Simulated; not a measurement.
**Band-structure calculation of HfGa2SeS2**

The run: band-structure calculation of HfGa2SeS2 (P4/mmm, 6 atoms in the cell). Method and program: DFT PBE, scalar-relativistic, plane waves, PAW, no spin polarisation.

The structure was made by a generator, so it may or may not be a known phase. Figures and captions count atoms from 1; the log counts them from 0 in places.

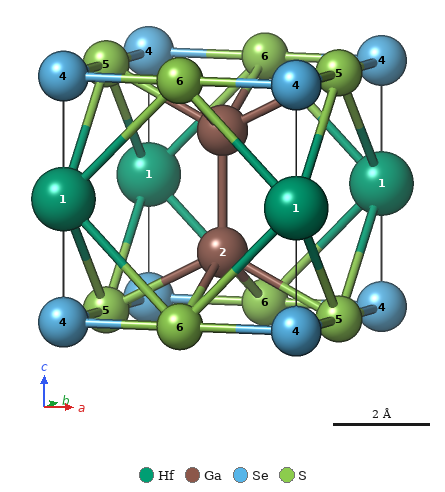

**Figure 1.** The structure (ball-and-stick view of the cell of the calculation, seen slightly off an axis; atoms are numbered from 1 in the order of the input).

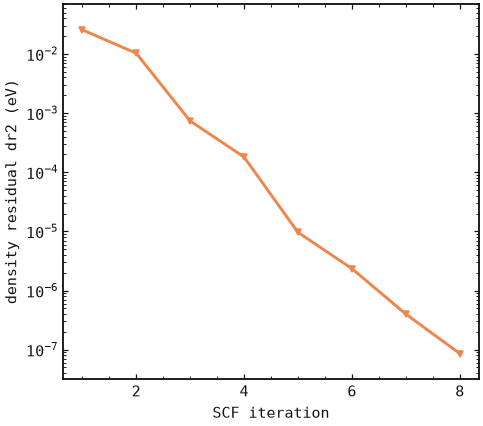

**Figure 2.** Convergence of the self-consistent field: density residual dr2 against the SCF iteration. The residual falls at every step.

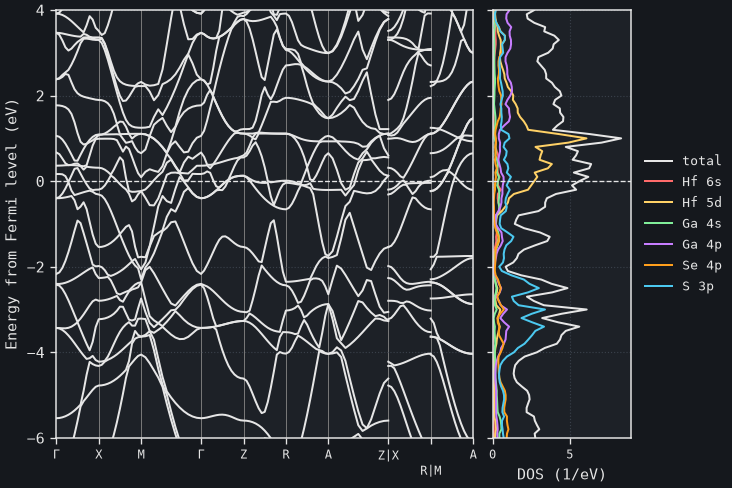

**Figure 3.** Band structure along Γ–X–M–Γ–Z–R–A–Z|X–R|M–A and density of states (projected on Löwdin-orthogonalised atomic shells), with energies from the Fermi level. Bands cross the Fermi level: a metal at this level of theory.

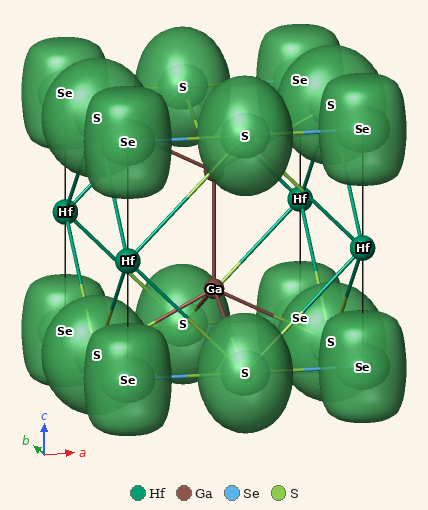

**Figure 4.** Isosurface of the electron localisation function at 0.65 (green), seen slightly off an axis. Only the valence region is drawn (cores and ρ < 0.01 e/Å³ removed). Sticks mark near contacts. The outline is the cell set on symmetry axes. Along the contacts the grid gives the following. Ga–Ga (2.56 Å): the ELF is about 0.60 at the midpoint (no shared electron pair). Se–S (2.59 Å): the ELF peaks at about 0.80 between the atoms. In a PAW calculation such maps are meaningful between the atoms, not at the nuclei.

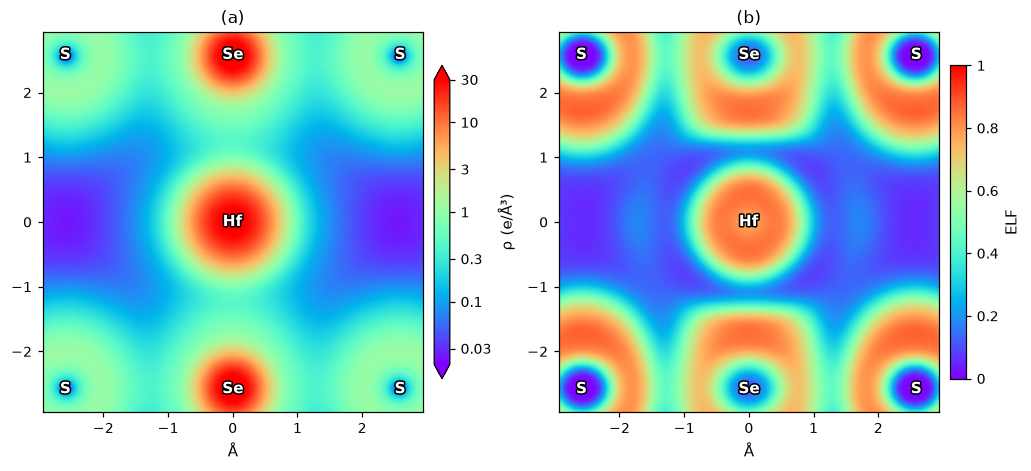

**Figure 5.** (a) valence pseudo-density; (b) ELF on the (010) plane of the conventional cell. Se–S (2.59 Å): the density is about 0.39 e/Å³ at the midpoint; the ELF peaks at about 0.80 between the atoms. Away from the nuclei the density in this plane falls to 0.02 e/Å³ at its lowest. The strong features right at Hf lie inside the PAW spheres (semicore, d or f shells) and say nothing about bonding.

The input and output of the run follow.

Input
```yaml
crystal:
  lattice:
    - [5.1736757002, 0.0, 0.0]
    - [0.0, 5.1736757002, 0.0]
    - [0.0, 0.0, 5.165215268]
  atoms:
    - { symbol: Hf, position: [0.0, 0.0, 0.5] }
    - { symbol: Ga, position: [0.5, 0.5, 0.2520947055] }
    - { symbol: Ga, position: [0.5, 0.5, 0.7479052945] }
    - { symbol: Se, position: [0.0, 0.0, 0.0] }
    - { symbol: S, position: [0.0, 0.5, 0.0] }
    - { symbol: S, position: [0.5, 0.0, 0.0] }
basis:
  ecutwfc: 420
kpoints:
  mp_grid: { grid: [8, 8, 8] }
  band_path:
    path:
      - [[0.0, 0.0, 0.0], [0.0, 0.5, 0.0], [0.5, 0.5, 0.0], [0.0, 0.0, 0.0], [0.0, 0.0, 0.5], [0.0, 0.5, 0.5], [0.5, 0.5, 0.5], [0.0, 0.0, 0.5]]
      - [[0.0, 0.5, 0.0], [0.0, 0.5, 0.5]]
      - [[0.5, 0.5, 0.0], [0.5, 0.5, 0.5]]
    npoints: 14
hamiltonian:
  xc: pbe
scf:
  occupations: { method: gaussian, width: 0.1 }
  n_extra_bands: 15
output:
  forces: true
  stress: true
  eigenvalues: true
  populations: true
  dos: { projected: true, de: 0.02, nscf_kmesh: { grid: [10, 10, 10] } }
  bader: true
  write_density: true
  write_potential: true
  elf: true
  volumetric_format: npy
```

Command:
```bash
dft run input.yaml --threads 1 --pin off --max-ram 2560MiB --backend cpu --events-out ev --progress --plain --runs-dir out
```

Log
```
scf.n_extra_bands = 15 over 40 filled bands (N_el = 80.0): the run solves 55 bands
Engine: dft, x86_64-unknown-linux-gnu
Pseudopotentials: kind: paw
Pseudopotential: Hf, paw, valence charge 26, recommended cutoff 420 eV (normal), Hf.paw
Pseudopotential: Ga, paw, valence charge 13, recommended cutoff 420 eV (normal), Ga.paw
Pseudopotential: Se, paw, valence charge 16, recommended cutoff 420 eV (normal), Se.paw
Pseudopotential: S, paw, valence charge 6, recommended cutoff 420 eV (normal), S.paw
Functional definition: PBE
  parameter kappa = 0.804
  parameter beta = 0.06672455060314922
  exchange = pbe_x(kappa = kappa, mu = beta*pi^2/3)
  correlation = pbe_c(beta = beta)
Crystal: 6 atoms, lattice volume = 138.257 Å³
Basis set: ecut = 420 eV, 2721 PW (Γ), exchange–correlation on 72×72×72 points (8 copies of the dense FFT grid, shifted against one another)
Bands: 55, of which v1, the nominal top of the filled ones, is band 40 counted from 1 (39 counted from 0)
Symmetry: 16 space group operations
Space group: P4/mmm (ITA 123), of the structure as read, at distance tolerance 5.2e-5 Å
k-points: 75 of 512
Non-local potential: Hf, projectors of the file, l = 0: 3, l = 1: 2, l = 2: 2, l = 3: 3
Non-local potential: Ga, projectors of the file, l = 0: 2, l = 1: 2, l = 2: 3, l = 3: 1
Non-local potential: Se, projectors of the file, l = 0: 2, l = 1: 2, l = 2: 3, l = 3: 1
Non-local potential: S, projectors of the file, l = 0: 2, l = 1: 2, l = 2: 2
PAW form: soft (Blöchl's): semilocal exchange-correlation on the pseudo side does not see the compensation charge
PAW one-centre angular grid: Hf, 590 points (default); XC on 64 Gauss nodes
PAW one-centre angular grid: Ga, 590 points (default); XC on 64 Gauss nodes
PAW one-centre angular grid: Se, 590 points (default); XC on 64 Gauss nodes
PAW one-centre angular grid: S, 110 points (default); XC on 64 Gauss nodes
Initial density: superposition of atomic densities (neutral atoms: chi_scale 0, normalization atom), corrected by the library's trained network
Initial wavefunctions: pseudopotential atomic-orbital guess
Functional: x = pbe(κ = 0.804, μ = 0.2195149727645171), c = pbe(β = 0.06672455060314922)
SCF iter   1: F=—  HF=-30558.026945 eV  |F-HF|=—  |Δ(HF+E_count)|=         —  Δρ=4.15e-3  dr2=2.56e-2  ethr=1.77e-3  ⟨swp⟩=6.1  Hψ=15244  notcnv=0  defer=72
preconditioner: auto → Kerker (q_TF=auto, 2.491 Å⁻¹)  [metal: Δε(μ)=0.016 eV  Ē_g=14.008 eV  σ=0.100 eV  W_gap=0.09  n_scr=32 (ndim 8)  ℏωp=24.9 eV  f_vac=0.006  D(μ)=5.63/eV (n_scr^D=32)]
SCF iter   2: F=—  HF=-30558.026330 eV  |F-HF|=—  |Δ(HF+E_count)|=   6.15e-4  Δρ=2.44e-3  dr2=1.03e-2  ethr=3.20e-5  ⟨swp⟩=1.8  Hψ=5019  notcnv=0  defer=88
SCF iter   3: F=—  HF=-30558.025600 eV  |F-HF|=—  |Δ(HF+E_count)|=   7.29e-4  Δρ=4.65e-4  dr2=7.37e-4  ethr=1.28e-5  ⟨swp⟩=2.0  Hψ=4409  notcnv=0  defer=88
SCF iter   4: F=—  HF=-30558.025481 eV  |F-HF|=—  |Δ(HF+E_count)|=   1.19e-4  Δρ=2.80e-4  dr2=1.81e-4  ethr=9.21e-7  ⟨swp⟩=2.2  Hψ=5930  notcnv=0  defer=88
SCF iter   5: F=—  HF=-30558.025434 eV  |F-HF|=—  |Δ(HF+E_count)|=   4.64e-5  Δρ=8.81e-5  dr2=9.63e-6  ethr=2.26e-7  ⟨swp⟩=2.0  Hψ=6375  notcnv=0  defer=88
SCF iter   6: F=—  HF=-30558.025668 eV  |F-HF|=—  |Δ(HF+E_count)|=   2.33e-4  Δρ=3.48e-5  dr2=2.35e-6  ethr=1.20e-8  ⟨swp⟩=2.0  Hψ=6456  notcnv=0  defer=88
SCF iter   7: F=—  HF=-30558.025668 eV  |F-HF|=—  |Δ(HF+E_count)|=   1.65e-7  Δρ=1.42e-5  dr2=4.00e-7  ethr=2.94e-9  ⟨swp⟩=2.0  Hψ=6643  notcnv=0  defer=88
SCF iter   8: F=-30558.025668 eV  HF=-30558.025668 eV  |F-HF|=4.23e-8  |Δ(HF+E_count)|=   1.31e-7  Δρ=6.92e-6  dr2=8.62e-8  ethr=1.25e-10  ⟨swp⟩=13.2  Hψ=32495  notcnv=0
SCF 1 converged in 8 iterations: F = -30558.025668 eV  dr2 = 8.62e-8
  greatest PAW one-centre occupation: 1.000 electrons in one spin orbital (limit 2), on the Se atom at site 3 (counted from 0), in its partial waves of l = 2
NSCF: frozen V_eff on 129 k-points
NSCF: frozen V_eff on 126 k-points
SCF converged after 8 iterations
Free energy (F): -30558.025668 eV
Harris-Foulkes:  -30558.025668 eV  (|F-HF|=4.23e-8)
Internal energy: -30557.996685 eV  (E = F + TS)
E sigma→0 (E₀):  -30558.011176 eV
Entropy (-TS):   -0.028983 eV (-4.831 meV/atom)
Fermi energy:    9.359748 eV
--- Per-component energies (eV) ---
  E_band       = -718.276995
  E_kinetic    = 975.376007
  E_local      = -13797.447034  (includes V_loc(G=0)·N_el)
  E_nonlocal   = -936.748996
  E_hartree    = 6433.009457
  E_xc         = -732.511310
  E_vxc        = -649.068478  (∫ρ·V_xc dr)
  E_paw        = -14008.714677  (= ΣΔE_a)
  E_vpaw       = 823.604750  (= ΣTr[D̂ρ^β])
  E_aug_tail   = -0.000891  (compensation charges beyond the density's cutoff)
  E_ewald      = -8490.959241
  E_smearing   = -0.028983  (= −TS)
  E_closure    = 0.000000  (closes the sum)
  Σ components = -30558.025668   (vs F -30558.025668, Δ=0.00e0)
--- Forces (eV/Å), atoms counted from 1 ---
  atom   1  Hf     0.00000000     0.00000000     0.00000000
  atom   2  Ga     0.00000000     0.00000000    -0.00022324
  atom   3  Ga     0.00000000     0.00000000     0.00022324
  atom   4  Se     0.00000000     0.00000000     0.00000000
  atom   5  S      0.00000000    -0.00000000     0.00000000
  atom   6  S      0.00000000    -0.00000000     0.00000000
  max |Σ_I F_I| component: 1.26e-29 eV/Å
--- Stress (GPa, compression-positive) ---
       -0.001725       0.000000       0.000000
        0.000000      -0.001725       0.000000
        0.000000       0.000000      -0.010045
  P = ⅓ Tr σ = -0.0045 GPa (-0.045 kbar)
--- Band table (eV; the first three rows and the last of 75) ---
  k-point 0: bands = ["-54.5440", "-39.8562", "-39.8552", "-39.7332", "-39.7332", "-39.7057", "-23.1748", "-23.1748", "-23.0615", "-6.5688", "-5.8160", "-5.6065", "-5.6065", "-5.5508", "-5.4952", "-5.4605", "-5.4557", "-5.3289", "-5.3289", "-5.2091", "-4.6215", "-4.6215", "-4.5177", "-4.5035", "-4.4352", "-4.4352", "-4.4196", "-3.1390", "-2.3170", "2.3976", "2.3976", "2.9218", "3.8190", "5.9291", "5.9291", "6.9399", "6.9590", "7.1912", "8.9597", "8.9597", "9.5256", "9.7210", "10.0293", "10.4181", "11.1314", "11.7403", "11.7403", "12.8272", "12.8272", "13.2744", "13.2744", "13.8691", "16.2460", "17.1016", "17.1016"]
  k-point 1: bands = ["-54.5439", "-39.8562", "-39.8552", "-39.7332", "-39.7332", "-39.7059", "-23.1747", "-23.1747", "-23.0621", "-6.5344", "-5.7922", "-5.5964", "-5.5964", "-5.5483", "-5.4937", "-5.4629", "-5.4572", "-5.3400", "-5.3400", "-5.2313", "-4.6215", "-4.6215", "-4.5179", "-4.5035", "-4.4349", "-4.4349", "-4.4185", "-3.1361", "-2.2810", "2.3807", "2.3807", "2.6961", "3.8642", "5.9478", "5.9478", "6.2831", "6.8213", "7.6280", "9.0559", "9.0559", "9.4648", "9.7025", "9.7467", "11.2206", "11.4143", "11.4143", "11.8137", "12.6970", "12.6970", "13.7683", "13.8804", "13.8804", "16.3598", "16.5948", "16.5948"]
  k-point 2: bands = ["-54.5439", "-39.8562", "-39.8552", "-39.7332", "-39.7332", "-39.7064", "-23.1745", "-23.1745", "-23.0634", "-6.4498", "-5.7247", "-5.5675", "-5.5675", "-5.5414", "-5.4894", "-5.4692", "-5.4614", "-5.3713", "-5.3713", "-5.2947", "-4.6214", "-4.6214", "-4.5183", "-4.5036", "-4.4342", "-4.4342", "-4.4152", "-3.1292", "-2.1874", "2.2399", "2.3404", "2.3404", "3.9025", "5.4110", "5.9999", "5.9999", "6.5799", "8.0632", "9.1501", "9.2772", "9.2772", "9.8120", "10.0881", "10.8767", "10.8767", "12.2415", "12.7681", "12.7681", "13.3784", "13.5341", "14.7560", "14.7560", "15.7549", "15.7549", "16.7161"]
  k-point 74: bands = ["-54.5438", "-39.8562", "-39.8551", "-39.7332", "-39.7332", "-39.7070", "-23.1751", "-23.1751", "-23.0651", "-5.5222", "-5.5202", "-5.5098", "-5.5098", "-5.4908", "-5.4823", "-5.4775", "-5.4754", "-5.4722", "-5.4722", "-5.2541", "-4.6215", "-4.6215", "-4.5175", "-4.5038", "-4.4332", "-4.4332", "-4.3269", "-3.8583", "-3.8583", "1.6314", "2.9940", "3.2690", "5.3236", "5.3236", "6.4863", "6.4863", "6.7153", "7.5630", "7.6103", "9.1534", "10.0125", "10.2897", "10.4181", "10.8300", "10.8300", "11.6876", "11.6876", "12.3517", "12.3517", "14.0476", "14.9477", "16.4506", "16.4506", "16.4705", "17.8577"]
--- Löwdin populations: 6 sites ---
  site symbol       q [e]
     0     Hf     25.3336
     1     Ga     13.1177
     2     Ga     13.1177
     3     Se     15.8082
     4      S      6.1763
     5      S      6.1763
  spilling = 0.003376 (of n_electrons = 80.000000)
--- Bader charges: 6 sites ---
  site symbol  charge [e]  shift [e]
     0     Hf      1.1853     0.0003
     1     Ga      0.3083     0.0000
     2     Ga      0.3083     0.0000
     3     Se     -0.4148     0.0002
     4      S     -0.6935     0.0000
     5      S     -0.6936     0.0000
  estimated error of the sums over rays = 5.8e-4 e
```

File populations.tsv
```
# site	symbol	l	j	q
# orbitals = lowdin
# n_electrons = 80.000000
# spilling = 0.003376
0	Hf	0_5S	-	1.982712
0	Hf	0_6S	-	0.874773
0	Hf	1_5P	-	5.991113
0	Hf	2_5D	-	2.486596
0	Hf	3_4F	-	13.998424
1	Ga	0_4S	-	1.422290
1	Ga	1_4P	-	1.703129
1	Ga	2_3D	-	9.992286
2	Ga	0_4S	-	1.422290
2	Ga	1_4P	-	1.703129
2	Ga	2_3D	-	9.992286
3	Se	0_4S	-	1.776611
3	Se	1_4P	-	4.031863
3	Se	2_3D	-	9.999744
4	S	0_3S	-	1.866662
4	S	1_3P	-	4.309688
5	S	0_3S	-	1.866662
5	S	1_3P	-	4.309688
```

Results in brief

| quantity | value |
| --- | --- |
| outcome | converged |
| space group (tolerance 0.01 Å) | P4/mmm (123) |
| electrons treated | 80 |
| free energy | −30558.0257 eV |
| Fermi energy | 9.360 eV |
| gap on the k-point mesh | none (metallic) |
| pressure | 0.00 GPa |
| largest force (length of the vector) | under 0.001 eV/Å |
| hardware | 1 thread of AMD EPYC (Zen 5), 64 GiB of memory available, shared host |
| wall time | 65 s |
| peak memory | 0.94 GiB |

Spin–orbit coupling is left out, which matters for Hf.
